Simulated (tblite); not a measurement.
**Run report: C5H10Cl2OSi2, geometry relaxation**

- system: C5H10Cl2OSi2
- method: GFN2-xTB geometry optimisation, gas phase (tblite 0.8.0)

It belongs to a series of runs on one base structure; here: H on C replaced by CHCl2.

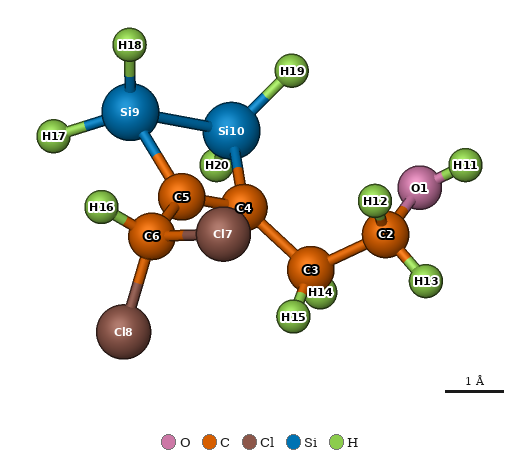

Figure 1. The input geometry (ball-and-stick view, seen at a tilt; atoms are numbered from 1 in the order of the input).

## Input file
```
{"job": {"kind": "relax", "xc": "GFN2-xTB", "basis": "xTB"}, "charge": 0, "multiplicity": 1}
O     -2.910400     0.763900    -0.100900
C     -2.326200    -0.522700    -0.091400
C     -1.165600    -0.566500     0.926600
C      0.116200     0.209100     0.380400
C      1.291900    -0.266900    -0.135300
C      1.849800    -1.705200    -0.452600
Cl     0.744200    -2.571700    -1.531000
Cl     2.093800    -2.594100     1.069100
Si     2.277500     1.361300    -0.470500
Si     0.364400     2.118300     0.379300
H     -3.608800     0.745900    -0.789900
H     -1.982100    -0.772900    -1.090700
H     -3.099500    -1.242800     0.222100
H     -1.476300    -0.105200     1.868100
H     -0.904800    -1.594900     1.129100
H      2.821100    -1.644600    -0.941300
H      3.504600     1.398100     0.367400
H      2.528200     1.505400    -1.930400
H     -0.538300     2.818400    -0.572700
H      0.415300     2.677900     1.761400
```

The first line tells a small driver script what to run in tblite; the rest is the geometry in Å.

Run on 1 CPU thread, shared host.

Run as:
```bash
OMP_NUM_THREADS=1 python <driver script> task.json out
```

## What the program printed
```
step      E/eV     max force
  0    -880.08688    2.376
  1    -880.29967    1.325
  2    -880.38813    0.677
  3    -880.43275    0.563
  4    -880.48266    0.674
  5    -880.51014    0.563
  6    -880.54408    0.550
  7    -880.56753    0.423
  8    -880.58529    0.337
  9    -880.60086    0.283
 10    -880.61577    0.324
 11    -880.62952    0.296
 12    -880.64190    0.296
 13    -880.65187    0.219
 14    -880.65932    0.225
 15    -880.66389    0.145
 16    -880.66694    0.164
 17    -880.66980    0.156
 18    -880.67258    0.127
 19    -880.67524    0.128
 20    -880.67773    0.123
 21    -880.68020    0.123
 22    -880.68284    0.141
 23    -880.68527    0.101
 24    -880.68704    0.080
 25    -880.68842    0.093
 26    -880.68974    0.106
 27    -880.69090    0.083
 28    -880.69179    0.058
 29    -880.69243    0.057
 30    -880.69297    0.061
 31    -880.69349    0.062
 32    -880.69396    0.055
 33    -880.69436    0.050
 34    -880.69475    0.061
 35    -880.69512    0.056
 36    -880.69548    0.043
 37    -880.69577    0.037
 38    -880.69601    0.033
 39    -880.69621    0.031
 40    -880.69643    0.037
 41    -880.69668    0.037
 42    -880.69699    0.040
 43    -880.69733    0.043
 44    -880.69767    0.046
 45    -880.69800    0.047
 46    -880.69834    0.039
 47    -880.69875    0.047
 48    -880.69920    0.047
 49    -880.69960    0.042
 50    -880.69988    0.033
 51    -880.70010    0.033
 52    -880.70030    0.032
 53    -880.70049    0.036
 54    -880.70069    0.033
 55    -880.70086    0.031
 56    -880.70101    0.027
 57    -880.70113    0.023
 58    -880.70124    0.022
 59    -880.70133    0.023
 60    -880.70141    0.021
 61    -880.70147    0.022
 62    -880.70154    0.024
 63    -880.70163    0.024
 64    -880.70179    0.039
 65    -880.70194    0.041
 66    -880.70206    0.031
 67    -880.70217    0.026
 68    -880.70227    0.027
 69    -880.70238    0.028
 70    -880.70248    0.024
 71    -880.70257    0.023
 72    -880.70267    0.028
 73    -880.70284    0.041
 74    -880.70307    0.045
 75    -880.70331    0.040
 76    -880.70352    0.038
 77    -880.70374    0.043
 78    -880.70410    0.084
 79    -880.70479    0.125
 80    -880.70611    0.153
 81    -880.70798    0.181
 82    -880.71038    0.139
 83    -880.71140    0.282
 84    -880.71627    0.178
 85    -880.71943    0.165
 86    -880.72002    0.338
 87    -880.72669    0.153
 88    -880.72972    0.142
 89    -880.73228    0.300
 90    -880.73879    0.126
 91    -880.74131    0.123
 92    -880.74649    0.144
 93    -880.74919    0.119
 94    -880.75168    0.100
 95    -880.75483    0.118
 96    -880.75775    0.117
 97    -880.76125    0.112
 98    -880.76441    0.106
 99    -880.76782    0.097
100    -880.77111    0.127
101    -880.77444    0.108
102    -880.77712    0.184
103    -880.77911    0.076
104    -880.78053    0.069
105    -880.78158    0.105
106    -880.78250    0.083
107    -880.78338    0.107
108    -880.78417    0.077
109    -880.78503    0.068
110    -880.78613    0.068
111    -880.78696    0.057
112    -880.78776    0.039
113    -880.78819    0.041
114    -880.78840    0.028
115    -880.78853    0.022
116    -880.78866    0.022
117    -880.78878    0.021
118    -880.78889    0.024
119    -880.78900    0.026
120    -880.78911    0.027
121    -880.78925    0.035
122    -880.78942    0.039
123    -880.78957    0.031
124    -880.78967    0.027
125    -880.78975    0.021
126    -880.78984    0.024
127    -880.78994    0.028
128    -880.79003    0.020
129    -880.79008    0.016
130    -880.79013    0.014
131    -880.79017    0.016
132    -880.79021    0.017
133    -880.79024    0.011
134    -880.79026    0.011
135    -880.79028    0.012
136    -880.79031    0.017
137    -880.79034    0.021
138    -880.79040    0.021
139    -880.79045    0.016
140    -880.79048    0.011
141    -880.79050    0.009
```

## Trajectory as extended XYZ (Å, eV, eV/Å), 5 of the 142 frames kept, from step=0 to step=141
```
20
Properties=species:S:1:pos:R:3:forces:R:3 step=0 energy=-880.08688
O    -2.9104    0.7639   -0.1009   -0.4530   0.0730  -0.6140
C    -2.3262   -0.5227   -0.0914    0.1070   0.1300   0.7770
C    -1.1656   -0.5665    0.9266    1.5550   1.0330  -1.1140
C     0.1162    0.2091    0.3804   -0.6770  -1.5270   0.4280
C     1.2919   -0.2669   -0.1353   -0.1330  -0.5690  -0.1120
C     1.8498   -1.7052   -0.4526   -1.1250   1.9710   0.7040
Cl    0.7442   -2.5717   -1.5310   -0.0540  -0.1130  -0.0130
Cl    2.0938   -2.5941    1.0691   -0.0520  -0.1160   0.0340
Si    2.2775    1.3613   -0.4705    1.3410  -0.7040  -0.6070
Si    0.3644    2.1183    0.3793   -1.4180   0.4560   0.5320
H    -3.6088    0.7459   -0.7899    0.5180   0.2020   0.5900
H    -1.9821   -0.7729   -1.0907    0.2470  -0.2120  -0.2170
H    -3.0995   -1.2428    0.2221    0.1650  -0.1430  -0.0350
H    -1.4763   -0.1052    1.8681    0.0250   0.1130  -0.2630
H    -0.9048   -1.5949    1.1291    0.0970  -0.3280  -0.0830
H     2.8211   -1.6446   -0.9413   -0.0720   0.0740  -0.0250
H     3.5046    1.3981    0.3674   -0.1480  -0.0540  -0.4310
H     2.5282    1.5054   -1.9304    0.2050  -0.0840   0.4090
H    -0.5383    2.8184   -0.5727    0.1160  -0.1140   0.4830
H     0.4153    2.6779    1.7614   -0.2440  -0.0870  -0.4440
20
Properties=species:S:1:pos:R:3:forces:R:3 step=35 energy=-880.69512
O    -2.6844    0.7945   -0.1084    0.0070  -0.0120   0.0060
C    -2.1997   -0.5321   -0.1061    0.0130   0.0010   0.0060
C    -1.0241   -0.6212    0.8687   -0.0120  -0.0170   0.0090
C     0.1146    0.2068    0.3886   -0.0300   0.0280  -0.0090
C     1.2703   -0.2171   -0.1576   -0.0060   0.0230   0.0160
C     1.6891   -1.6112   -0.3856    0.0210   0.0010   0.0050
Cl    0.5374   -2.5133   -1.4266   -0.0020   0.0110  -0.0210
Cl    1.8723   -2.5110    1.1607    0.0180  -0.0020   0.0160
Si    2.2732    1.3718   -0.5133    0.0140  -0.0540  -0.0080
Si    0.2363    2.1124    0.3748   -0.0110  -0.0230  -0.0020
H    -3.4412    0.8511   -0.6997    0.0180   0.0150  -0.0090
H    -1.8599   -0.8237   -1.1106   -0.0320   0.0150   0.0120
H    -2.9892   -1.2298    0.2115    0.0230   0.0270  -0.0120
H    -1.3577   -0.2404    1.8367   -0.0070   0.0060   0.0020
H    -0.7454   -1.6696    0.9792    0.0010  -0.0230   0.0010
H     2.6555   -1.6759   -0.8851    0.0210  -0.0130  -0.0100
H     3.5362    1.3675    0.2373   -0.0050   0.0110  -0.0150
H     2.6595    1.4571   -1.9287   -0.0090   0.0020   0.0090
H    -0.7246    2.8208   -0.4687   -0.0060  -0.0080   0.0060
H     0.1764    2.6740    1.7298   -0.0160   0.0110  -0.0030
20
Properties=species:S:1:pos:R:3:forces:R:3 step=70 energy=-880.70248
O    -2.6233    0.8513   -0.0363   -0.0080  -0.0080   0.0050
C    -2.2045   -0.4965   -0.0836   -0.0050  -0.0040  -0.0030
C    -1.0265   -0.6679    0.8755    0.0000  -0.0070  -0.0110
C     0.1103    0.1680    0.4049    0.0030   0.0070   0.0050
C     1.2772   -0.2362   -0.1316    0.0020   0.0110  -0.0090
C     1.7285   -1.6193   -0.3625   -0.0060  -0.0080   0.0020
Cl    0.6112   -2.5193   -1.4461    0.0000   0.0050   0.0010
Cl    1.8911   -2.5358    1.1740    0.0070  -0.0120   0.0120
Si    2.2372    1.3678   -0.5248    0.0230  -0.0030  -0.0040
Si    0.1845    2.0754    0.3566   -0.0120   0.0000  -0.0010
H    -3.2997    0.9962   -0.7044   -0.0070   0.0060   0.0070
H    -1.8848   -0.7694   -1.0988   -0.0110   0.0060  -0.0040
H    -3.0258   -1.1644    0.2138   -0.0040   0.0070   0.0030
H    -1.3409   -0.3263    1.8648    0.0140   0.0120  -0.0120
H    -0.7700   -1.7262    0.9319    0.0130  -0.0100  -0.0070
H     2.7058   -1.6625   -0.8441    0.0020  -0.0060   0.0080
H     3.5178    1.4103    0.1921   -0.0010   0.0020   0.0010
H     2.5905    1.4337   -1.9505   -0.0040   0.0030   0.0110
H    -0.7513    2.7669   -0.5285   -0.0090  -0.0020  -0.0120
H     0.0676    2.6647    1.6945    0.0050   0.0010   0.0080
20
Properties=species:S:1:pos:R:3:forces:R:3 step=106 energy=-880.78250
O    -2.4567    1.0343    0.5898   -0.0140  -0.0070  -0.0270
C    -2.3626   -0.2794    0.0722    0.0160   0.0070  -0.0100
C    -1.0321   -0.8782    0.5231    0.0090   0.0010   0.0040
C     0.0860    0.0230    0.1387   -0.0060  -0.0080  -0.0320
C     1.3592   -0.2920   -0.1587   -0.0110  -0.0020   0.0310
C     1.9544   -1.6384   -0.1586    0.0030  -0.0090  -0.0320
Cl    1.2446   -2.6783   -1.4488    0.0160   0.0180   0.0310
Cl    1.7291   -2.4576    1.4215    0.0150  -0.0320  -0.0120
Si    2.2110    1.3757   -0.5390    0.0050   0.0160  -0.0250
Si   -0.0022    1.9219    0.0296   -0.0240  -0.0280  -0.0020
H    -3.1855    1.4973    0.1633    0.0470  -0.0370   0.0580
H    -2.3970   -0.2613   -1.0247    0.0240   0.0110  -0.0230
H    -3.2003   -0.8916    0.4334    0.0080   0.0100   0.0220
H    -1.0357   -0.9667    1.6135   -0.0200   0.0000   0.0120
H    -0.9230   -1.8787    0.0987   -0.0040   0.0160   0.0120
H     3.0297   -1.6274   -0.3445   -0.0350   0.0000  -0.0030
H     3.4072    1.5572    0.2925   -0.0020   0.0040   0.0290
H     2.7128    1.4106   -1.9224   -0.0040  -0.0230   0.0250
H    -0.8297    2.4360   -1.0655   -0.0270   0.0580  -0.0340
H    -0.3144    2.6043    1.2830    0.0030   0.0070  -0.0260
20
Properties=species:S:1:pos:R:3:forces:R:3 step=141 energy=-880.79050
O    -2.4277    1.0300    0.6423    0.0000   0.0010  -0.0020
C    -2.3609   -0.2664    0.0815    0.0000   0.0010   0.0000
C    -1.0334   -0.8874    0.5047   -0.0040   0.0000   0.0000
C     0.0820    0.0164    0.1199   -0.0020  -0.0020  -0.0020
C     1.3609   -0.2949   -0.1542   -0.0020   0.0000  -0.0020
C     1.9604   -1.6393   -0.1592   -0.0010  -0.0040  -0.0010
Cl    1.2612   -2.6670   -1.4615   -0.0020   0.0040  -0.0030
Cl    1.7350   -2.4854    1.4072    0.0020  -0.0030   0.0040
Si    2.2091    1.3746   -0.5349   -0.0030   0.0050  -0.0020
Si   -0.0226    1.9131   -0.0297    0.0020  -0.0050  -0.0050
H    -3.1989    1.4916    0.3005    0.0030   0.0040   0.0030
H    -2.4021   -0.2108   -1.0149    0.0010  -0.0030   0.0030
H    -3.2029   -0.8774    0.4335    0.0060  -0.0010   0.0040
H    -1.0261   -0.9971    1.5936   -0.0080   0.0030  -0.0030
H    -0.9358   -1.8801    0.0610    0.0070   0.0010   0.0010
H     3.0352   -1.6216   -0.3420   -0.0020   0.0030   0.0030
H     3.3471    1.6014    0.3664    0.0010  -0.0060   0.0020
H     2.7941    1.3543   -1.8833    0.0040   0.0070  -0.0010
H    -0.8534    2.4140   -1.1326    0.0020  -0.0050  -0.0030
H    -0.3265    2.6425    1.1984   -0.0040   0.0000   0.0040
```

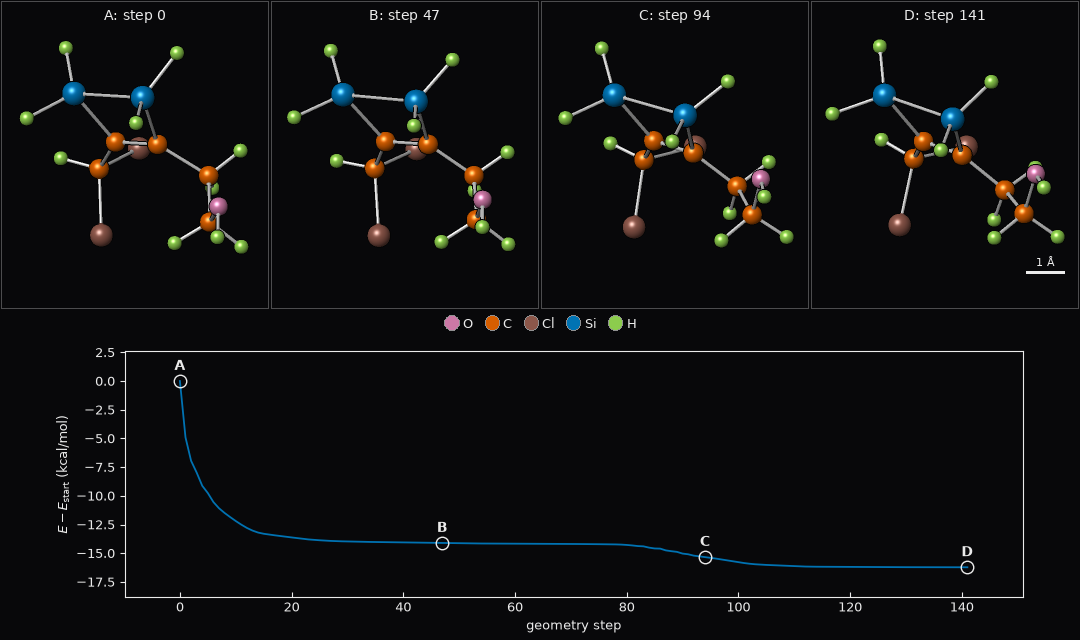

Figure 2. Frames of the relaxation (ball-and-stick view, seen at a tilt) above the curves, on which the letters mark them (steps are counted from 0).

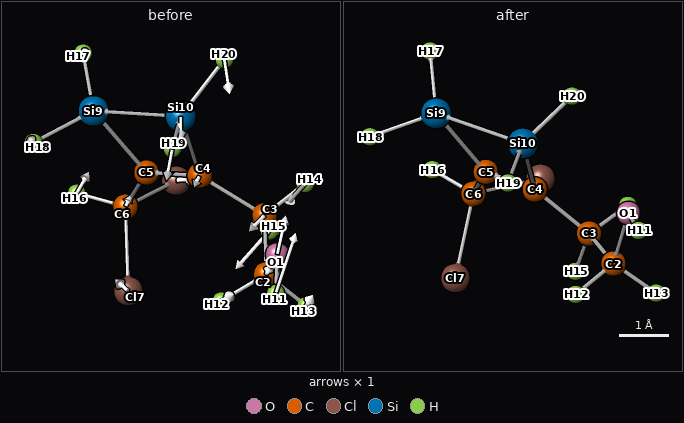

Figure 3. Before (left) and after (right) the relaxation, at one scale (ball-and-stick view, seen at a tilt). The white arrows give the displacements, at true length. After 141 geometry steps the energy has fallen by 16.2 kcal/mol. Largest force component: 2 eV/Å at the start, 0.008 eV/Å at the end. The largest move after the best rigid fit is that of H11, 1.39 Å. Largest moves by element: H 1.39 Å, O 0.92 Å, Si 0.58 Å, C 0.56 Å, Cl 0.53 Å. Among the contacts that change: Si9–Si10 2.226 → 2.351 Å, C3–C4 1.595 → 1.486 Å, C5–C6 1.575 → 1.472 Å, Si10–H20 1.492 → 1.460 Å. Among the angles that change: H17–Si9–H18 114.3° → 104.9°, C4–C5–C6 134.2° → 126.8°, H19–Si10–H20 115.9° → 110.1°. (Atoms are counted from 1 in the order of the input.)

## Key numbers

- outcome: converged
- total energy: −880.7905 eV
- wall time: 3.5 s
- peak memory: 0.18 GiB

Hardware used: one thread of Arm Neoverse N1. The machine was shared with other jobs.
